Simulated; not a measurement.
# Molecular dynamics, with input and output: W$_{16}$B (part 1 of 3)

W$_{16}$B (defect cell, 17 atoms in the cell), computed with DFT PBE, scalar-relativistic, plane waves, PAW, PAW set soft_1, no spin polarisation.

It belongs to a series of runs on one base structure; here: dynamics from the last frame of the run before.

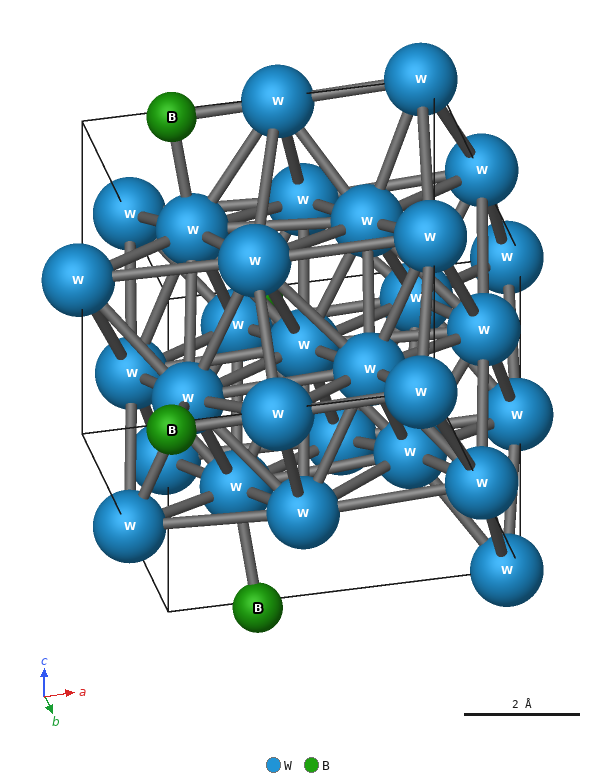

**Figure 1.** The input geometry (ball-and-stick view of the cell of the calculation, seen at an oblique angle). An atom can appear more than once, as a periodic image.

### Input file
```yaml
crystal:
  lattice:
    - [6.32, 0.0, 0.0]
    - [0.0, 6.32, 0.0]
    - [0.0, 0.0, 6.32]
  atoms:
    - { symbol: W, position: [-0.04545126, 0.03049924, 0.01783493] }
    - { symbol: W, position: [0.54597688, 0.04057968, 0.01031696] }
    - { symbol: W, position: [0.00056013, 0.54961907, 0.01667118] }
    - { symbol: W, position: [-0.01230172, 0.00786744, 0.49804783] }
    - { symbol: W, position: [0.23623713, 0.2697202, 0.23409325] }
    - { symbol: W, position: [0.49823181, 0.53252801, -0.01784368] }
    - { symbol: W, position: [0.4909679, -0.00222934, 0.48457311] }
    - { symbol: W, position: [0.7488047, 0.27849788, 0.26128421] }
    - { symbol: W, position: [0.01220242, 0.52651275, 0.4922814] }
    - { symbol: W, position: [0.24819733, 0.77821685, 0.23951272] }
    - { symbol: W, position: [0.25551565, 0.23905739, 0.75287679] }
    - { symbol: W, position: [0.50675326, 0.50724332, 0.50122159] }
    - { symbol: W, position: [0.74575327, 0.76332401, 0.27187399] }
    - { symbol: W, position: [0.74470074, 0.26903294, 0.73064511] }
    - { symbol: W, position: [0.25528726, 0.76127019, 0.74525759] }
    - { symbol: W, position: [0.76781885, 0.74427601, 0.75270979] }
    - { symbol: B, position: [0.25660042, -0.0088344, -0.02721904] }
basis:
  ecutwfc: 420.0
kpoints:
  mp_grid: { grid: [2, 2, 2] }
hamiltonian:
  xc: pbe
  pseudopotentials: { kind: paw, paw: { folder: soft_1 } }
scf:
  occupations: { method: fermi_dirac, width: 0.1 }
  lower_state_search: "off"
md:
  timestep: 1
  n_steps: 250
  ensemble: nve
  temperature: 1680.0
  initial_velocities: maxwell_boltzmann
  seed: 335800
```

Run on 2 threads of Arm Neoverse V2, 24 GiB of memory available, shared host.

Command:
```bash
dft run input.yaml --threads 2 --pin off --max-ram 5120MiB --backend cpu --events-out ev --progress --plain --runs-dir out
```

### What the program printed
```
Warning: md: disabling space-group detection — thermal motion breaks the input geometry's symmetry, so no spatial operation reduces the k-mesh or symmetrises the density; time reversal is kept, so that k and −k are solved as one point where they differ and the mesh holds both, and exact exchange and, on two spinor components, a DFT+U term hold to it where the run has them: on two components no moment then forms, and a state that bears one, which a typed moment (crystal.atoms[].spin; refused beside efield: under a hybrid functional) reaches, can lie lower, under hf by electronvolts; crystal.symmetry.detect: false (a key that needs symmetry detection or time reversal refuses this as the deck is read) with time_reversal: false beside it drops time reversal too
Engine: dft, aarch64-unknown-linux-gnu
Pseudopotentials: kind: paw
Pseudopotential: W, paw, valence charge 14, recommended cutoff 420 eV (normal), [file]
Pseudopotential: B, paw, valence charge 3, recommended cutoff 420 eV (normal), [file]
Functional definition: PBE
  parameter kappa = 0.804
  parameter beta = 0.06672455060314922
  exchange = pbe_x(kappa = kappa, mu = beta*pi^2/3)
  correlation = pbe_c(beta = beta)
Crystal: 17 atoms, lattice volume = 252.436 Å³
Basis set: ecut = 420 eV, 4945 PW (Γ), exchange–correlation on 90×90×90 points (8 copies of the dense FFT grid, shifted against one another)
Bands: 137, of which v1, the nominal top of the filled ones, is band 114 counted from 1 (113 counted from 0)
Symmetry: 1 space group operations
k-points: 8
Non-local potential: W, projectors of the file, l = 0: 3, l = 1: 2, l = 2: 2, l = 3: 1
Non-local potential: B, projectors of the file, l = 0: 2, l = 1: 2, l = 2: 1
PAW form: soft (Blöchl's): semilocal exchange-correlation on the pseudo side does not see the compensation charge
PAW one-centre angular grid: W, 590 points (default); XC on 64 Gauss nodes
PAW one-centre angular grid: B, 110 points (default); XC on 64 Gauss nodes
Initial density: superposition of atomic densities (chi_scale 0.1, normalization cell, long waves kept (reshape's long-wave potential 0.02 eV rms))
Initial wavefunctions: pseudopotential atomic-orbital guess
Functional: x = pbe(κ = 0.804, μ = 0.2195149727645171), c = pbe(β = 0.06672455060314922)
SCF iter   1: F=—  HF=-166332.241871 eV  |F-HF|=—  |Δ(HF+E_count)|=         —  Δρ=7.97e-2  dr2=2.82e1  ethr=3.10e-3  ⟨swp⟩=4.8  Hψ=3978  notcnv=0
preconditioner: auto → Kerker (q_TF=auto, 2.680 Å⁻¹)  [metal: Δε(μ)=0.092 eV  Ē_g=5.792 eV  σ=0.100 eV  W_gap=0.22  n_scr=80 (ndim 8)  ℏωp=23.3 eV  f_vac=0.000  D(μ)=8.56/eV (n_scr^D=80)]
SCF iter   2: F=—  HF=-166327.602037 eV  |F-HF|=—  |Δ(HF+E_count)|=    4.64e0  Δρ=4.54e-2  dr2=9.22e0  ethr=3.10e-3  ⟨swp⟩=2.0  Hψ=1837  notcnv=0  defer=11
SCF iter   3: F=—  HF=-166325.527199 eV  |F-HF|=—  |Δ(HF+E_count)|=    2.07e0  Δρ=4.70e-3  dr2=5.64e-2  ethr=3.10e-3  ⟨swp⟩=2.1  Hψ=1822  notcnv=0  defer=8
SCF iter   4: F=—  HF=-166325.519059 eV  |F-HF|=—  |Δ(HF+E_count)|=   8.14e-3  Δρ=8.71e-4  dr2=3.86e-3  ethr=2.48e-5  ⟨swp⟩=2.2  Hψ=1752  notcnv=0  defer=7
SCF iter   5: F=—  HF=-166325.518446 eV  |F-HF|=—  |Δ(HF+E_count)|=   6.13e-4  Δρ=2.10e-4  dr2=2.32e-4  ethr=1.70e-6  ⟨swp⟩=2.0  Hψ=1483  notcnv=0  defer=7
SCF iter   6: F=—  HF=-166325.518400 eV  |F-HF|=—  |Δ(HF+E_count)|=   4.63e-5  Δρ=4.32e-5  dr2=6.19e-6  ethr=1.02e-7  ⟨swp⟩=2.0  Hψ=1487  notcnv=0  defer=7
SCF iter   7: F=—  HF=-166325.518133 eV  |F-HF|=—  |Δ(HF+E_count)|=   2.67e-4  Δρ=7.52e-6  dr2=1.40e-7  ethr=2.72e-9  ⟨swp⟩=2.0  Hψ=1516  notcnv=0  defer=7
SCF iter   8: F=-166325.518133 eV  HF=-166325.518133 eV  |F-HF|=3.49e-9  |Δ(HF+E_count)|=   2.44e-8  Δρ=1.19e-6  dr2=5.46e-9  ethr=7.49e-12  ⟨swp⟩=4.0  Hψ=3361  notcnv=0
SCF 1 converged in 8 iterations: F = -166325.518133 eV  dr2 = 5.46e-9
  greatest PAW one-centre occupation: 0.999 electrons in one spin orbital (limit 2), on the W atom at site 0 (counted from 0), in its partial waves of l = 0
md step     0: t =     0.00 fs  T =  1680.0 K  F+E_penalty+E_count = -166325.51813299 eV  E_kin = 3.474509 eV  conserved = -166322.04362422 eV  (8 SCF iters)
Initial density: handed on by an earlier stage of this run
Initial wavefunctions: those handed on with the density
iter 1 solved again at ethr=3.30e-6 eV; its pass at ethr=3.10e-3 eV (dr2=7.48e-3 eV) is discarded
SCF iter   1: F=—  HF=-166325.578780 eV  |F-HF|=—  |Δ(HF+E_count)|=         —  Δρ=1.36e-3  dr2=7.95e-3  ethr=3.30e-6  ⟨swp⟩=1.5  Hψ=4654  notcnv=0
preconditioner: auto → Kerker (q_TF=auto, 2.680 Å⁻¹)  [metal: Δε(μ)=0.017 eV  Ē_g=5.461 eV  σ=0.100 eV  W_gap=0.04  n_scr=80 (ndim 8)  ℏωp=23.3 eV  f_vac=0.000  D(μ)=7.46/eV (n_scr^D=56)]
SCF iter   2: F=—  HF=-166325.577639 eV  |F-HF|=—  |Δ(HF+E_count)|=   1.14e-3  Δρ=7.78e-4  dr2=2.70e-3  ethr=3.30e-6  ⟨swp⟩=1.9  Hψ=1128  notcnv=0
SCF iter   3: F=—  HF=-166325.576994 eV  |F-HF|=—  |Δ(HF+E_count)|=   6.45e-4  Δρ=8.27e-5  dr2=3.93e-5  ethr=1.19e-6  ⟨swp⟩=2.0  Hψ=1495  notcnv=0
SCF iter   4: F=—  HF=-166325.576973 eV  |F-HF|=—  |Δ(HF+E_count)|=   2.08e-5  Δρ=2.16e-5  dr2=1.32e-6  ethr=1.73e-8  ⟨swp⟩=2.0  Hψ=1497  notcnv=0
SCF iter   5: F=—  HF=-166325.576727 eV  |F-HF|=—  |Δ(HF+E_count)|=   2.46e-4  Δρ=3.37e-6  dr2=4.90e-8  ethr=5.81e-10  ⟨swp⟩=2.0  Hψ=1505  notcnv=0
SCF iter   6: F=-166325.576727 eV  HF=-166325.576727 eV  |F-HF|=1.57e-9  |Δ(HF+E_count)|=   1.01e-8  Δρ=7.61e-7  dr2=2.44e-9  ethr=7.49e-12  ⟨swp⟩=4.0  Hψ=3304  notcnv=0
SCF 2 converged in 6 iterations: F = -166325.576727 eV  dr2 = 2.44e-9
md step     1: t =     1.00 fs  T =  1708.2 K  F+E_penalty+E_count = -166325.57672706 eV  E_kin = 3.532853 eV  conserved = -166322.04387423 eV  (6 SCF iters)
[... from here on the SCF iterations and repeated set-up lines of each step are left out, up to the last step ...]
SCF 3 converged in 6 iterations: F = -166325.630529 eV  dr2 = 2.81e-9
md step     2: t =     2.00 fs  T =  1734.1 K  F+E_penalty+E_count = -166325.63052949 eV  E_kin = 3.586422 eV  conserved = -166322.04410768 eV  (6 SCF iters)
md step     3: t =     3.00 fs  T =  1756.0 K  F+E_penalty+E_count = -166325.67589176 eV  E_kin = 3.631603 eV  conserved = -166322.04428890 eV  (6 SCF iters)
md step     4: t =     4.00 fs  T =  1772.4 K  F+E_penalty+E_count = -166325.71001366 eV  E_kin = 3.665627 eV  conserved = -166322.04438627 eV  (6 SCF iters)
md step     5: t =     5.00 fs  T =  1782.8 K  F+E_penalty+E_count = -166325.73143246 eV  E_kin = 3.687052 eV  conserved = -166322.04438032 eV  (3 SCF iters)
md step     6: t =     6.00 fs  T =  1787.1 K  F+E_penalty+E_count = -166325.74031985 eV  E_kin = 3.696051 eV  conserved = -166322.04426867 eV  (4 SCF iters)
md step     7: t =     7.00 fs  T =  1786.3 K  F+E_penalty+E_count = -166325.73849197 eV  E_kin = 3.694421 eV  conserved = -166322.04407061 eV  (3 SCF iters)
md step     8: t =     8.00 fs  T =  1781.9 K  F+E_penalty+E_count = -166325.72908554 eV  E_kin = 3.685259 eV  conserved = -166322.04382689 eV  (3 SCF iters)
md step     9: t =     9.00 fs  T =  1775.7 K  F+E_penalty+E_count = -166325.71592352 eV  E_kin = 3.672332 eV  conserved = -166322.04359147 eV  (3 SCF iters)
md step    10: t =    10.00 fs  T =  1769.3 K  F+E_penalty+E_count = -166325.70268296 eV  E_kin = 3.659264 eV  conserved = -166322.04341860 eV  (6 SCF iters)
md step    11: t =    11.00 fs  T =  1764.2 K  F+E_penalty+E_count = -166325.69205580 eV  E_kin = 3.648707 eV  conserved = -166322.04334873 eV  (3 SCF iters)
md step    12: t =    12.00 fs  T =  1760.9 K  F+E_penalty+E_count = -166325.68512344 eV  E_kin = 3.641726 eV  conserved = -166322.04339741 eV  (3 SCF iters)
md step    13: t =    13.00 fs  T =  1758.8 K  F+E_penalty+E_count = -166325.68112660 eV  E_kin = 3.637578 eV  conserved = -166322.04354896 eV  (3 SCF iters)
md step    14: t =    14.00 fs  T =  1757.1 K  F+E_penalty+E_count = -166325.67770674 eV  E_kin = 3.633945 eV  conserved = -166322.04376168 eV  (3 SCF iters)
md step    15: t =    15.00 fs  T =  1754.0 K  F+E_penalty+E_count = -166325.67156100 eV  E_kin = 3.627583 eV  conserved = -166322.04397806 eV  (3 SCF iters)
md step    16: t =    16.00 fs  T =  1748.0 K  F+E_penalty+E_count = -166325.65933428 eV  E_kin = 3.615194 eV  conserved = -166322.04413981 eV  (3 SCF iters)
md step    17: t =    17.00 fs  T =  1737.9 K  F+E_penalty+E_count = -166325.63851452 eV  E_kin = 3.594311 eV  conserved = -166322.04420376 eV  (3 SCF iters)
md step    18: t =    18.00 fs  T =  1723.3 K  F+E_penalty+E_count = -166325.60811037 eV  E_kin = 3.563960 eV  conserved = -166322.04415074 eV  (4 SCF iters)
md step    19: t =    19.00 fs  T =  1704.4 K  F+E_penalty+E_count = -166325.56895920 eV  E_kin = 3.524970 eV  conserved = -166322.04398871 eV  (4 SCF iters)
md step    20: t =    20.00 fs  T =  1682.6 K  F+E_penalty+E_count = -166325.52360891 eV  E_kin = 3.479859 eV  conserved = -166322.04375012 eV  (6 SCF iters)
md step    21: t =    21.00 fs  T =  1659.6 K  F+E_penalty+E_count = -166325.47581296 eV  E_kin = 3.432328 eV  conserved = -166322.04348455 eV  (3 SCF iters)
md step    22: t =    22.00 fs  T =  1637.5 K  F+E_penalty+E_count = -166325.42975870 eV  E_kin = 3.386512 eV  conserved = -166322.04324698 eV  (3 SCF iters)
md step    23: t =    23.00 fs  T =  1617.9 K  F+E_penalty+E_count = -166325.38920218 eV  E_kin = 3.346117 eV  conserved = -166322.04308563 eV  (3 SCF iters)
md step    24: t =    24.00 fs  T =  1602.2 K  F+E_penalty+E_count = -166325.35670327 eV  E_kin = 3.313671 eV  conserved = -166322.04303222 eV  (3 SCF iters)
md step    25: t =    25.00 fs  T =  1590.8 K  F+E_penalty+E_count = -166325.33312474 eV  E_kin = 3.290030 eV  conserved = -166322.04309460 eV  (3 SCF iters)
md step    26: t =    26.00 fs  T =  1583.2 K  F+E_penalty+E_count = -166325.31749835 eV  E_kin = 3.274241 eV  conserved = -166322.04325689 eV  (3 SCF iters)
md step    27: t =    27.00 fs  T =  1578.1 K  F+E_penalty+E_count = -166325.30726953 eV  E_kin = 3.263786 eV  conserved = -166322.04348400 eV  (3 SCF iters)
md step    28: t =    28.00 fs  T =  1573.9 K  F+E_penalty+E_count = -166325.29884509 eV  E_kin = 3.255115 eV  conserved = -166322.04372994 eV  (2 SCF iters)
md step    29: t =    29.00 fs  T =  1568.7 K  F+E_penalty+E_count = -166325.28830537 eV  E_kin = 3.244356 eV  conserved = -166322.04394895 eV  (3 SCF iters)
md step    30: t =    30.00 fs  T =  1560.8 K  F+E_penalty+E_count = -166325.27212282 eV  E_kin = 3.228018 eV  conserved = -166322.04410479 eV  (6 SCF iters)
md step    31: t =    31.00 fs  T =  1549.0 K  F+E_penalty+E_count = -166325.24774757 eV  E_kin = 3.203572 eV  conserved = -166322.04417519 eV  (3 SCF iters)
md step    32: t =    32.00 fs  T =  1532.7 K  F+E_penalty+E_count = -166325.21396575 eV  E_kin = 3.169810 eV  conserved = -166322.04415544 eV  (3 SCF iters)
md step    33: t =    33.00 fs  T =  1511.9 K  F+E_penalty+E_count = -166325.17098770 eV  E_kin = 3.126930 eV  conserved = -166322.04405768 eV  (3 SCF iters)
md step    34: t =    34.00 fs  T =  1487.5 K  F+E_penalty+E_count = -166325.12027744 eV  E_kin = 3.076372 eV  conserved = -166322.04390540 eV  (4 SCF iters)
md step    35: t =    35.00 fs  T =  1460.4 K  F+E_penalty+E_count = -166325.06417495 eV  E_kin = 3.020444 eV  conserved = -166322.04373071 eV  (3 SCF iters)
md step    36: t =    36.00 fs  T =  1432.1 K  F+E_penalty+E_count = -166325.00539334 eV  E_kin = 2.961826 eV  conserved = -166322.04356719 eV  (3 SCF iters)
md step    37: t =    37.00 fs  T =  1403.7 K  F+E_penalty+E_count = -166324.94649346 eV  E_kin = 2.903051 eV  conserved = -166322.04344249 eV  (3 SCF iters)
md step    38: t =    38.00 fs  T =  1376.1 K  F+E_penalty+E_count = -166324.88943605 eV  E_kin = 2.846061 eV  conserved = -166322.04337456 eV  (3 SCF iters)
md step    39: t =    39.00 fs  T =  1350.0 K  F+E_penalty+E_count = -166324.83529532 eV  E_kin = 2.791927 eV  conserved = -166322.04336869 eV  (2 SCF iters)
md step    40: t =    40.00 fs  T =  1325.2 K  F+E_penalty+E_count = -166324.78417873 eV  E_kin = 2.740762 eV  conserved = -166322.04341645 eV  (6 SCF iters)
md step    41: t =    41.00 fs  T =  1301.6 K  F+E_penalty+E_count = -166324.73535118 eV  E_kin = 2.691852 eV  conserved = -166322.04349885 eV  (3 SCF iters)
md step    42: t =    42.00 fs  T =  1278.4 K  F+E_penalty+E_count = -166324.68751828 eV  E_kin = 2.643926 eV  conserved = -166322.04359192 eV  (3 SCF iters)
md step    43: t =    43.00 fs  T =  1255.0 K  F+E_penalty+E_count = -166324.63919380 eV  E_kin = 2.595521 eV  conserved = -166322.04367231 eV  (3 SCF iters)
md step    44: t =    44.00 fs  T =  1230.7 K  F+E_penalty+E_count = -166324.58906920 eV  E_kin = 2.545348 eV  conserved = -166322.04372126 eV  (3 SCF iters)
md step    45: t =    45.00 fs  T =  1205.2 K  F+E_penalty+E_count = -166324.53631666 eV  E_kin = 2.492590 eV  conserved = -166322.04372693 eV  (3 SCF iters)
md step    46: t =    46.00 fs  T =  1178.4 K  F+E_penalty+E_count = -166324.48078197 eV  E_kin = 2.437097 eV  conserved = -166322.04368546 eV  (3 SCF iters)
md step    47: t =    47.00 fs  T =  1150.5 K  F+E_penalty+E_count = -166324.42305346 eV  E_kin = 2.379453 eV  conserved = -166322.04360022 eV  (3 SCF iters)
md step    48: t =    48.00 fs  T =  1122.2 K  F+E_penalty+E_count = -166324.36441592 eV  E_kin = 2.320935 eV  conserved = -166322.04348052 eV  (3 SCF iters)
md step    49: t =    49.00 fs  T =  1094.4 K  F+E_penalty+E_count = -166324.30671262 eV  E_kin = 2.263373 eV  conserved = -166322.04333932 eV  (3 SCF iters)
md step    50: t =    50.00 fs  T =  1068.1 K  F+E_penalty+E_count = -166324.25214348 eV  E_kin = 2.208952 eV  conserved = -166322.04319176 eV  (6 SCF iters)
md step    51: t =    51.00 fs  T =  1044.4 K  F+E_penalty+E_count = -166324.20302771 eV  E_kin = 2.159974 eV  conserved = -166322.04305332 eV  (3 SCF iters)
md step    52: t =    52.00 fs  T =  1024.4 K  F+E_penalty+E_count = -166324.16155598 eV  E_kin = 2.118618 eV  conserved = -166322.04293837 eV  (3 SCF iters)
md step    53: t =    53.00 fs  T =  1009.0 K  F+E_penalty+E_count = -166324.12955525 eV  E_kin = 2.086696 eV  conserved = -166322.04285923 eV  (3 SCF iters)
md step    54: t =    54.00 fs  T =   998.7 K  F+E_penalty+E_count = -166324.10828827 eV  E_kin = 2.065463 eV  conserved = -166322.04282488 eV  (3 SCF iters)
md step    55: t =    55.00 fs  T =   993.9 K  F+E_penalty+E_count = -166324.09830828 eV  E_kin = 2.055469 eV  conserved = -166322.04283969 eV  (2 SCF iters)
md step    56: t =    56.00 fs  T =   994.4 K  F+E_penalty+E_count = -166324.09938718 eV  E_kin = 2.056485 eV  conserved = -166322.04290265 eV  (3 SCF iters)
md step    57: t =    57.00 fs  T =   999.7 K  F+E_penalty+E_count = -166324.11052916 eV  E_kin = 2.067522 eV  conserved = -166322.04300676 eV  (2 SCF iters)
md step    58: t =    58.00 fs  T =  1009.1 K  F+E_penalty+E_count = -166324.13007238 eV  E_kin = 2.086931 eV  conserved = -166322.04314145 eV  (3 SCF iters)
md step    59: t =    59.00 fs  T =  1021.5 K  F+E_penalty+E_count = -166324.15586844 eV  E_kin = 2.112576 eV  conserved = -166322.04329228 eV  (2 SCF iters)
```

Timing: the PBE dynamics run behind this (17 atoms in its input) needed 24 min on 2 threads of Arm Neoverse V2. The machine was shared with other jobs. The program was a development build.
